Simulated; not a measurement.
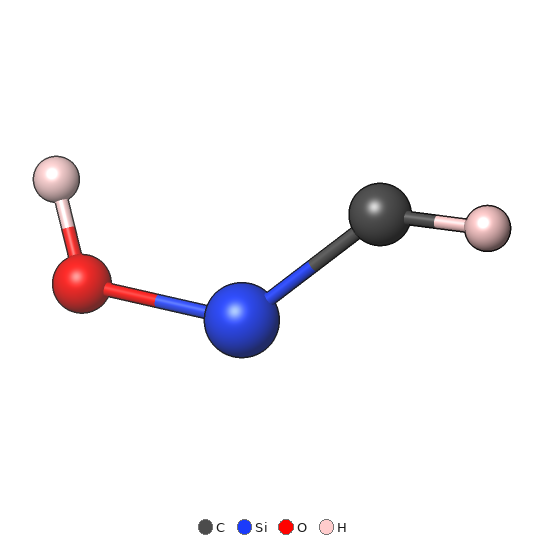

Computed geometry: PBE0-D4/def2-TZVP optimisation. No frequency run is at hand to confirm it as a minimum. Method: RKS PBE0-D4/def2-TZVPP.

> Estimate the LUMO energy (Kohn–Sham orbital).

−3.26 eV.

> Estimate the HOMO energy (Kohn–Sham orbital).

−6.47 eV.

The PBE0-D4/def2-TZVPP run behind this (5 atoms in its input) took 1.2 s of wall time on 2 threads of Arm Neoverse V1. The host was shared with other jobs. The program was a development build.
